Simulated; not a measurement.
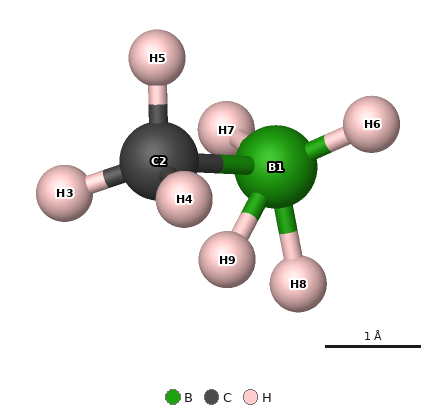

**Figure 1.** The input geometry (ball-and-stick view, seen at a tilt; atoms are numbered from 1 in the order of the input). Bond lengths as drawn: B–C 1.78 Å, B–H 1.19 to 1.27 Å and C–H 1.09 Å.

## Molecular dynamics, with input and output: CH7B (part 1 of 3)

- system: CH7B
- method: RKS r2SCAN-D4/def2-TZVP

It belongs to a series of runs on one base structure; here: dynamics from the highest image of the converged band. Figures and captions count atoms from 1; the log counts them from 0 in places.

Input:
```yaml
crystal:
  periodic: [false, false, false]
  atoms:
    - { symbol: B, position_ang: [-0.04875, -0.324676, 0.176254] }
    - { symbol: C, position_ang: [-0.007182, -0.01358, 1.924206] }
    - { symbol: H, position_ang: [-0.950043, -0.155241, 2.453272] }
    - { symbol: H, position_ang: [0.808172, -0.45324, 2.502277] }
    - { symbol: H, position_ang: [0.184784, 1.05425, 1.849876] }
    - { symbol: H, position_ang: [1.035247, -0.078263, -0.253455] }
    - { symbol: H, position_ang: [-1.058492, 0.155055, -0.235667] }
    - { symbol: H, position_ang: [-0.188304, -1.579438, 0.045935] }
    - { symbol: H, position_ang: [-0.125731, -1.176865, 1.090205] }
basis:
  gaussian: { orbitals: def2-TZVP }
hamiltonian:
  xc: r2scan
  dispersion: d4
md:
  timestep: 0.5
  n_steps: 200
  ensemble: nve
  temperature: 300.0
  initial_velocities: maxwell_boltzmann
  seed: 4277
```

Run as:
```bash
dft run input.yaml --threads 4 --pin off --max-ram 5120MiB --backend cpu --events-out ev --progress --plain --runs-dir out
```

What the program printed:
```
Engine: dft, x86_64-unknown-linux-gnu
Functional definition: r2SCAN
  parameter k0 = 0.174
  parameter k1 = 0.065
  parameter a1 = 4.9479
  exchange = r2scan_x(k0 = k0, k1 = k1, a1 = a1)
  correlation = r2scan_c
657 factors; their error is unknown
mean field evaluation 1: about -1817.9247 eV, gradient 5.3e1 eV
mean field evaluation 2: about -1813.1302 eV, gradient 6.5e1 eV
mean field evaluation 4: about -1824.9340 eV, gradient 2.8e0 eV
mean field evaluation 8: about -1824.9459 eV, gradient 4.0e-2 eV
mean field evaluation 16: about -1824.9459 eV, gradient 8.1e-6 eV
mean field -1824.94591585 eV, -67.0655254148 hartree, gradient 8.1e-6 eV, S^2 0.000000; 0 other end points of the search recorded, 0 dependent functions left out
the calculation of the forces begins
reference -1824.94592762 eV, -67.0655258472 hartree; 9, 9 occupied and 95, 95 virtual orbitals, 657 factors
md step     0: t =     0.00 fs  T =   300.0 K  F+E_penalty+E_count = -1824.96775558 eV  E_kin = 0.271446 eV  conserved = -1824.69630958 eV  (27 SCF iters)
these checks for a lower state are left out or cut short: starts, cluster_reference, orbital_swaps, neighbouring_geometries, increment
657 factors; their error is unknown
mean field -1824.93300436 eV, -67.0650509262 hartree, gradient 2.4e-5 eV, S^2 0.000000; 0 other end points of the search recorded, 0 dependent functions left out
the calculation of the forces begins
reference -1824.93301613 eV, -67.0650513588 hartree; 9, 9 occupied and 95, 95 virtual orbitals, 657 factors
md step     1: t =     0.50 fs  T =   285.8 K  F+E_penalty+E_count = -1824.95483954 eV  E_kin = 0.258625 eV  conserved = -1824.69621422 eV  (29 SCF iters)
[... from here on the SCF iterations and repeated set-up lines of each step are left out, up to the last step ...]
md step     2: t =     1.00 fs  T =   247.0 K  F+E_penalty+E_count = -1824.91904250 eV  E_kin = 0.223507 eV  conserved = -1824.69553581 eV  (29 SCF iters)
md step     3: t =     1.50 fs  T =   195.7 K  F+E_penalty+E_count = -1824.87155029 eV  E_kin = 0.177097 eV  conserved = -1824.69445282 eV  (29 SCF iters)
md step     4: t =     2.00 fs  T =   150.2 K  F+E_penalty+E_count = -1824.82935519 eV  E_kin = 0.135890 eV  conserved = -1824.69346509 eV  (30 SCF iters)
md step     5: t =     2.50 fs  T =   126.6 K  F+E_penalty+E_count = -1824.80765869 eV  E_kin = 0.114547 eV  conserved = -1824.69311210 eV  (29 SCF iters)
md step     6: t =     3.00 fs  T =   130.8 K  F+E_penalty+E_count = -1824.81193642 eV  E_kin = 0.118391 eV  conserved = -1824.69354505 eV  (29 SCF iters)
md step     7: t =     3.50 fs  T =   156.1 K  F+E_penalty+E_count = -1824.83569638 eV  E_kin = 0.141286 eV  conserved = -1824.69441067 eV  (29 SCF iters)
md step     8: t =     4.00 fs  T =   188.3 K  F+E_penalty+E_count = -1824.86555498 eV  E_kin = 0.170372 eV  conserved = -1824.69518293 eV  (28 SCF iters)
md step     9: t =     4.50 fs  T =   213.9 K  F+E_penalty+E_count = -1824.88904501 eV  E_kin = 0.193498 eV  conserved = -1824.69554678 eV  (29 SCF iters)
md step    10: t =     5.00 fs  T =   225.6 K  F+E_penalty+E_count = -1824.89962442 eV  E_kin = 0.204135 eV  conserved = -1824.69548961 eV  (29 SCF iters)
md step    11: t =     5.50 fs  T =   223.4 K  F+E_penalty+E_count = -1824.89726637 eV  E_kin = 0.202103 eV  conserved = -1824.69516295 eV  (29 SCF iters)
md step    12: t =     6.00 fs  T =   211.8 K  F+E_penalty+E_count = -1824.88639786 eV  E_kin = 0.191664 eV  conserved = -1824.69473364 eV  (29 SCF iters)
md step    13: t =     6.50 fs  T =   197.9 K  F+E_penalty+E_count = -1824.87339188 eV  E_kin = 0.179078 eV  conserved = -1824.69431434 eV  (29 SCF iters)
md step    14: t =     7.00 fs  T =   188.7 K  F+E_penalty+E_count = -1824.86473805 eV  E_kin = 0.170774 eV  conserved = -1824.69396412 eV  (29 SCF iters)
md step    15: t =     7.50 fs  T =   190.4 K  F+E_penalty+E_count = -1824.86598970 eV  E_kin = 0.172274 eV  conserved = -1824.69371572 eV  (30 SCF iters)
md step    16: t =     8.00 fs  T =   207.3 K  F+E_penalty+E_count = -1824.88114075 eV  E_kin = 0.187541 eV  conserved = -1824.69360004 eV  (29 SCF iters)
md step    17: t =     8.50 fs  T =   241.4 K  F+E_penalty+E_count = -1824.91208123 eV  E_kin = 0.218423 eV  conserved = -1824.69365857 eV  (30 SCF iters)
md step    18: t =     9.00 fs  T =   291.8 K  F+E_penalty+E_count = -1824.95796131 eV  E_kin = 0.264024 eV  conserved = -1824.69393756 eV  (45 SCF iters)
md step    19: t =     9.50 fs  T =   353.8 K  F+E_penalty+E_count = -1825.01456209 eV  E_kin = 0.320099 eV  conserved = -1824.69446273 eV  (30 SCF iters)
md step    20: t =    10.00 fs  T =   418.7 K  F+E_penalty+E_count = -1825.07406166 eV  E_kin = 0.378865 eV  conserved = -1824.69519637 eV  (30 SCF iters)
md step    21: t =    10.50 fs  T =   475.1 K  F+E_penalty+E_count = -1825.12583545 eV  E_kin = 0.429850 eV  conserved = -1824.69598513 eV  (29 SCF iters)
md step    22: t =    11.00 fs  T =   511.1 K  F+E_penalty+E_count = -1825.15899824 eV  E_kin = 0.462460 eV  conserved = -1824.69653819 eV  (29 SCF iters)
md step    23: t =    11.50 fs  T =   519.8 K  F+E_penalty+E_count = -1825.16686540 eV  E_kin = 0.470365 eV  conserved = -1824.69650039 eV  (29 SCF iters)
md step    24: t =    12.00 fs  T =   504.4 K  F+E_penalty+E_count = -1825.15204219 eV  E_kin = 0.456365 eV  conserved = -1824.69567749 eV  (30 SCF iters)
md step    25: t =    12.50 fs  T =   480.0 K  F+E_penalty+E_count = -1825.12868969 eV  E_kin = 0.434341 eV  conserved = -1824.69434867 eV  (29 SCF iters)
md step    26: t =    13.00 fs  T =   469.0 K  F+E_penalty+E_count = -1825.11770281 eV  E_kin = 0.424395 eV  conserved = -1824.69330799 eV  (29 SCF iters)
md step    27: t =    13.50 fs  T =   487.9 K  F+E_penalty+E_count = -1825.13480566 eV  E_kin = 0.441486 eV  conserved = -1824.69331999 eV  (29 SCF iters)
md step    28: t =    14.00 fs  T =   536.2 K  F+E_penalty+E_count = -1825.17959370 eV  E_kin = 0.485198 eV  conserved = -1824.69439520 eV  (28 SCF iters)
md step    29: t =    14.50 fs  T =   596.5 K  F+E_penalty+E_count = -1825.23553027 eV  E_kin = 0.539766 eV  conserved = -1824.69576447 eV  (29 SCF iters)
md step    30: t =    15.00 fs  T =   645.6 K  F+E_penalty+E_count = -1825.28085071 eV  E_kin = 0.584171 eV  conserved = -1824.69667962 eV  (29 SCF iters)
md step    31: t =    15.50 fs  T =   667.7 K  F+E_penalty+E_count = -1825.30083147 eV  E_kin = 0.604139 eV  conserved = -1824.69669255 eV  (29 SCF iters)
md step    32: t =    16.00 fs  T =   660.6 K  F+E_penalty+E_count = -1825.29379736 eV  E_kin = 0.597721 eV  conserved = -1824.69607626 eV  (29 SCF iters)
md step    33: t =    16.50 fs  T =   633.3 K  F+E_penalty+E_count = -1825.26819201 eV  E_kin = 0.572990 eV  conserved = -1824.69520195 eV  (29 SCF iters, 3 dispersion substeps)
md step    34: t =    17.00 fs  T =   599.7 K  F+E_penalty+E_count = -1825.23698530 eV  E_kin = 0.542585 eV  conserved = -1824.69440024 eV  (29 SCF iters, 3 dispersion substeps)
md step    35: t =    17.50 fs  T =   573.0 K  F+E_penalty+E_count = -1825.21237612 eV  E_kin = 0.518500 eV  conserved = -1824.69387619 eV  (29 SCF iters, 3 dispersion substeps)
md step    36: t =    18.00 fs  T =   562.2 K  F+E_penalty+E_count = -1825.20242310 eV  E_kin = 0.508697 eV  conserved = -1824.69372560 eV  (29 SCF iters, 3 dispersion substeps)
md step    37: t =    18.50 fs  T =   569.7 K  F+E_penalty+E_count = -1825.20948848 eV  E_kin = 0.515515 eV  conserved = -1824.69397318 eV  (29 SCF iters, 3 dispersion substeps)
md step    38: t =    19.00 fs  T =   591.6 K  F+E_penalty+E_count = -1825.22982601 eV  E_kin = 0.535270 eV  conserved = -1824.69455583 eV  (29 SCF iters, 3 dispersion substeps)
md step    39: t =    19.50 fs  T =   618.2 K  F+E_penalty+E_count = -1825.25462729 eV  E_kin = 0.559366 eV  conserved = -1824.69526120 eV  (29 SCF iters, 3 dispersion substeps)
md step    40: t =    20.00 fs  T =   638.6 K  F+E_penalty+E_count = -1825.27350519 eV  E_kin = 0.577784 eV  conserved = -1824.69572101 eV  (29 SCF iters, 3 dispersion substeps)
md step    41: t =    20.50 fs  T =   646.0 K  F+E_penalty+E_count = -1825.28015751 eV  E_kin = 0.584553 eV  conserved = -1824.69560470 eV  (29 SCF iters, 3 dispersion substeps)
md step    42: t =    21.00 fs  T =   643.1 K  F+E_penalty+E_count = -1825.27693535 eV  E_kin = 0.581900 eV  conserved = -1824.69503512 eV  (29 SCF iters, 3 dispersion substeps)
md step    43: t =    21.50 fs  T =   638.6 K  F+E_penalty+E_count = -1825.27251361 eV  E_kin = 0.577793 eV  conserved = -1824.69472087 eV  (29 SCF iters, 3 dispersion substeps)
md step    44: t =    22.00 fs  T =   637.1 K  F+E_penalty+E_count = -1825.27168911 eV  E_kin = 0.576503 eV  conserved = -1824.69518640 eV  (29 SCF iters, 3 dispersion substeps)
md step    45: t =    22.50 fs  T =   632.6 K  F+E_penalty+E_count = -1825.26832020 eV  E_kin = 0.572378 eV  conserved = -1824.69594227 eV  (29 SCF iters, 3 dispersion substeps)
md step    46: t =    23.00 fs  T =   614.6 K  F+E_penalty+E_count = -1825.25219891 eV  E_kin = 0.556147 eV  conserved = -1824.69605175 eV  (29 SCF iters, 3 dispersion substeps)
md step    47: t =    23.50 fs  T =   582.3 K  F+E_penalty+E_count = -1825.22215568 eV  E_kin = 0.526870 eV  conserved = -1824.69528524 eV  (29 SCF iters, 3 dispersion substeps)
md step    48: t =    24.00 fs  T =   547.4 K  F+E_penalty+E_count = -1825.18959654 eV  E_kin = 0.495337 eV  conserved = -1824.69425957 eV  (29 SCF iters, 3 dispersion substeps)
md step    49: t =    24.50 fs  T =   526.3 K  F+E_penalty+E_count = -1825.16987883 eV  E_kin = 0.476168 eV  conserved = -1824.69371059 eV  (27 SCF iters, 3 dispersion substeps)
md step    50: t =    25.00 fs  T =   527.8 K  F+E_penalty+E_count = -1825.17146740 eV  E_kin = 0.477590 eV  conserved = -1824.69387708 eV  (29 SCF iters, 3 dispersion substeps)
md step    51: t =    25.50 fs  T =   549.8 K  F+E_penalty+E_count = -1825.19197095 eV  E_kin = 0.497480 eV  conserved = -1824.69449138 eV  (29 SCF iters, 3 dispersion substeps)
md step    52: t =    26.00 fs  T =   581.9 K  F+E_penalty+E_count = -1825.22172721 eV  E_kin = 0.526550 eV  conserved = -1824.69517720 eV  (29 SCF iters, 3 dispersion substeps)
md step    53: t =    26.50 fs  T =   611.9 K  F+E_penalty+E_count = -1825.24940674 eV  E_kin = 0.553657 eV  conserved = -1824.69574934 eV  (29 SCF iters, 3 dispersion substeps)
md step    54: t =    27.00 fs  T =   628.8 K  F+E_penalty+E_count = -1825.26515295 eV  E_kin = 0.568988 eV  conserved = -1824.69616507 eV  (29 SCF iters, 3 dispersion substeps)
md step    55: t =    27.50 fs  T =   625.0 K  F+E_penalty+E_count = -1825.26183126 eV  E_kin = 0.565534 eV  conserved = -1824.69629734 eV  (28 SCF iters, 3 dispersion substeps)
md step    56: t =    28.00 fs  T =   598.6 K  F+E_penalty+E_count = -1825.23745909 eV  E_kin = 0.541611 eV  conserved = -1824.69584764 eV  (29 SCF iters, 3 dispersion substeps)
md step    57: t =    28.50 fs  T =   558.1 K  F+E_penalty+E_count = -1825.19958663 eV  E_kin = 0.504936 eV  conserved = -1824.69465015 eV  (29 SCF iters, 3 dispersion substeps)
md step    58: t =    29.00 fs  T =   523.4 K  F+E_penalty+E_count = -1825.16685478 eV  E_kin = 0.473608 eV  conserved = -1824.69324649 eV  (28 SCF iters, 3 dispersion substeps)
md step    59: t =    29.50 fs  T =   516.6 K  F+E_penalty+E_count = -1825.16020901 eV  E_kin = 0.467440 eV  conserved = -1824.69276853 eV  (29 SCF iters, 3 dispersion substeps)
md step    60: t =    30.00 fs  T =   544.9 K  F+E_penalty+E_count = -1825.18666523 eV  E_kin = 0.493008 eV  conserved = -1824.69365738 eV  (29 SCF iters, 3 dispersion substeps)
md step    61: t =    30.50 fs  T =   594.8 K  F+E_penalty+E_count = -1825.23321496 eV  E_kin = 0.538170 eV  conserved = -1824.69504517 eV  (29 SCF iters, 3 dispersion substeps)
md step    62: t =    31.00 fs  T =   644.3 K  F+E_penalty+E_count = -1825.27889889 eV  E_kin = 0.582995 eV  conserved = -1824.69590405 eV  (29 SCF iters, 3 dispersion substeps)
md step    63: t =    31.50 fs  T =   678.4 K  F+E_penalty+E_count = -1825.30989467 eV  E_kin = 0.613867 eV  conserved = -1824.69602797 eV  (29 SCF iters, 3 dispersion substeps)
md step    64: t =    32.00 fs  T =   693.8 K  F+E_penalty+E_count = -1825.32349986 eV  E_kin = 0.627727 eV  conserved = -1824.69577258 eV  (29 SCF iters, 3 dispersion substeps)
md step    65: t =    32.50 fs  T =   694.0 K  F+E_penalty+E_count = -1825.32345025 eV  E_kin = 0.627968 eV  conserved = -1824.69548264 eV  (29 SCF iters, 3 dispersion substeps)
md step    66: t =    33.00 fs  T =   684.5 K  F+E_penalty+E_count = -1825.31464633 eV  E_kin = 0.619375 eV  conserved = -1824.69527164 eV  (29 SCF iters, 3 dispersion substeps)
md step    67: t =    33.50 fs  T =   669.7 K  F+E_penalty+E_count = -1825.30104499 eV  E_kin = 0.605948 eV  conserved = -1824.69509747 eV  (30 SCF iters, 3 dispersion substeps)
md step    68: t =    34.00 fs  T =   653.2 K  F+E_penalty+E_count = -1825.28596745 eV  E_kin = 0.591041 eV  conserved = -1824.69492672 eV  (44 SCF iters, 3 dispersion substeps)
md step    69: t =    34.50 fs  T =   638.3 K  F+E_penalty+E_count = -1825.27237858 eV  E_kin = 0.577547 eV  conserved = -1824.69483131 eV  (29 SCF iters, 3 dispersion substeps)
md step    70: t =    35.00 fs  T =   626.6 K  F+E_penalty+E_count = -1825.26184456 eV  E_kin = 0.566944 eV  conserved = -1824.69490028 eV  (29 SCF iters, 3 dispersion substeps)
md step    71: t =    35.50 fs  T =   617.4 K  F+E_penalty+E_count = -1825.25361107 eV  E_kin = 0.558594 eV  conserved = -1824.69501700 eV  (29 SCF iters, 3 dispersion substeps)
md step    72: t =    36.00 fs  T =   609.9 K  F+E_penalty+E_count = -1825.24667745 eV  E_kin = 0.551840 eV  conserved = -1824.69483792 eV  (29 SCF iters, 3 dispersion substeps)
md step    73: t =    36.50 fs  T =   607.9 K  F+E_penalty+E_count = -1825.24439839 eV  E_kin = 0.550075 eV  conserved = -1824.69432352 eV  (29 SCF iters, 3 dispersion substeps)
md step    74: t =    37.00 fs  T =   618.8 K  F+E_penalty+E_count = -1825.25408474 eV  E_kin = 0.559897 eV  conserved = -1824.69418792 eV  (29 SCF iters, 3 dispersion substeps)
md step    75: t =    37.50 fs  T =   642.9 K  F+E_penalty+E_count = -1825.27671679 eV  E_kin = 0.581682 eV  conserved = -1824.69503496 eV  (29 SCF iters, 3 dispersion substeps)
md step    76: t =    38.00 fs  T =   666.2 K  F+E_penalty+E_count = -1825.29905458 eV  E_kin = 0.602795 eV  conserved = -1824.69625982 eV  (29 SCF iters, 3 dispersion substeps)
md step    77: t =    38.50 fs  T =   669.2 K  F+E_penalty+E_count = -1825.30229392 eV  E_kin = 0.605529 eV  conserved = -1824.69676502 eV  (29 SCF iters, 3 dispersion substeps)
md step    78: t =    39.00 fs  T =   642.8 K  F+E_penalty+E_count = -1825.27788386 eV  E_kin = 0.581656 eV  conserved = -1824.69622762 eV  (29 SCF iters, 3 dispersion substeps)
md step    79: t =    39.50 fs  T =   594.5 K  F+E_penalty+E_count = -1825.23302767 eV  E_kin = 0.537926 eV  conserved = -1824.69510168 eV  (29 SCF iters, 3 dispersion substeps)
md step    80: t =    40.00 fs  T =   542.2 K  F+E_penalty+E_count = -1825.18455621 eV  E_kin = 0.490579 eV  conserved = -1824.69397726 eV  (29 SCF iters, 3 dispersion substeps)
md step    81: t =    40.50 fs  T =   504.7 K  F+E_penalty+E_count = -1825.14988971 eV  E_kin = 0.456653 eV  conserved = -1824.69323637 eV  (30 SCF iters, 3 dispersion substeps)
md step    82: t =    41.00 fs  T =   494.8 K  F+E_penalty+E_count = -1825.14071115 eV  E_kin = 0.447666 eV  conserved = -1824.69304489 eV  (29 SCF iters, 3 dispersion substeps)
md step    83: t =    41.50 fs  T =   515.7 K  F+E_penalty+E_count = -1825.16005988 eV  E_kin = 0.466625 eV  conserved = -1824.69343442 eV  (29 SCF iters, 3 dispersion substeps)
md step    84: t =    42.00 fs  T =   560.8 K  F+E_penalty+E_count = -1825.20176710 eV  E_kin = 0.507445 eV  conserved = -1824.69432183 eV  (29 SCF iters, 3 dispersion substeps)
md step    85: t =    42.50 fs  T =   615.0 K  F+E_penalty+E_count = -1825.25193023 eV  E_kin = 0.556484 eV  conserved = -1824.69544631 eV  (29 SCF iters, 3 dispersion substeps)
md step    86: t =    43.00 fs  T =   659.9 K  F+E_penalty+E_count = -1825.29337155 eV  E_kin = 0.597060 eV  conserved = -1824.69631198 eV  (29 SCF iters, 3 dispersion substeps)
md step    87: t =    43.50 fs  T =   682.1 K  F+E_penalty+E_count = -1825.31351782 eV  E_kin = 0.617156 eV  conserved = -1824.69636223 eV  (29 SCF iters, 3 dispersion substeps)
md step    88: t =    44.00 fs  T =   681.8 K  F+E_penalty+E_count = -1825.31241954 eV  E_kin = 0.616866 eV  conserved = -1824.69555349 eV  (28 SCF iters, 3 dispersion substeps)
md step    89: t =    44.50 fs  T =   671.7 K  F+E_penalty+E_count = -1825.30255304 eV  E_kin = 0.607791 eV  conserved = -1824.69476182 eV  (29 SCF iters, 3 dispersion substeps)
md step    90: t =    45.00 fs  T =   664.2 K  F+E_penalty+E_count = -1825.29589932 eV  E_kin = 0.601001 eV  conserved = -1824.69489808 eV  (29 SCF iters, 3 dispersion substeps)
md step    91: t =    45.50 fs  T =   658.3 K  F+E_penalty+E_count = -1825.29128921 eV  E_kin = 0.595688 eV  conserved = -1824.69560108 eV  (29 SCF iters, 3 dispersion substeps)
md step    92: t =    46.00 fs  T =   644.7 K  F+E_penalty+E_count = -1825.27918654 eV  E_kin = 0.583377 eV  conserved = -1824.69580992 eV  (29 SCF iters, 3 dispersion substeps)
md step    93: t =    46.50 fs  T =   620.2 K  F+E_penalty+E_count = -1825.25642033 eV  E_kin = 0.561186 eV  conserved = -1824.69523387 eV  (29 SCF iters, 3 dispersion substeps)
md step    94: t =    47.00 fs  T =   593.0 K  F+E_penalty+E_count = -1825.23100926 eV  E_kin = 0.536575 eV  conserved = -1824.69443405 eV  (29 SCF iters, 3 dispersion substeps)
md step    95: t =    47.50 fs  T =   575.5 K  F+E_penalty+E_count = -1825.21470054 eV  E_kin = 0.520714 eV  conserved = -1824.69398628 eV  (29 SCF iters, 3 dispersion substeps)
md step    96: t =    48.00 fs  T =   575.1 K  F+E_penalty+E_count = -1825.21438270 eV  E_kin = 0.520346 eV  conserved = -1824.69403647 eV  (29 SCF iters, 3 dispersion substeps)
md step    97: t =    48.50 fs  T =   591.2 K  F+E_penalty+E_count = -1825.22932216 eV  E_kin = 0.534884 eV  conserved = -1824.69443774 eV  (29 SCF iters, 3 dispersion substeps)
md step    98: t =    49.00 fs  T =   616.6 K  F+E_penalty+E_count = -1825.25296886 eV  E_kin = 0.557944 eV  conserved = -1824.69502515 eV  (29 SCF iters, 3 dispersion substeps)
md step    99: t =    49.50 fs  T =   640.8 K  F+E_penalty+E_count = -1825.27550768 eV  E_kin = 0.579808 eV  conserved = -1824.69570007 eV  (44 SCF iters, 3 dispersion substeps)
md step   100: t =    50.00 fs  T =   651.5 K  F+E_penalty+E_count = -1825.28578512 eV  E_kin = 0.589479 eV  conserved = -1824.69630615 eV  (29 SCF iters, 3 dispersion substeps)
md step   101: t =    50.50 fs  T =   638.5 K  F+E_penalty+E_count = -1825.27425349 eV  E_kin = 0.577756 eV  conserved = -1824.69649706 eV  (29 SCF iters, 3 dispersion substeps)
md step   102: t =    51.00 fs  T =   599.9 K  F+E_penalty+E_count = -1825.23859581 eV  E_kin = 0.542765 eV  conserved = -1824.69583091 eV  (29 SCF iters, 3 dispersion substeps)
md step   103: t =    51.50 fs  T =   547.7 K  F+E_penalty+E_count = -1825.18988556 eV  E_kin = 0.495553 eV  conserved = -1824.69433291 eV  (29 SCF iters, 3 dispersion substeps)
md step   104: t =    52.00 fs  T =   506.3 K  F+E_penalty+E_count = -1825.15112949 eV  E_kin = 0.458146 eV  conserved = -1824.69298365 eV  (29 SCF iters, 3 dispersion substeps)
```

The r2SCAN-D4/def2-TZVP dynamics run behind this (9 atoms in its input) needed 4 min on 4 threads of AMD EPYC 7R43 (Zen 3), with a peak memory of 0.18 GiB. The host was shared, so the time is rough. The program was a development build.
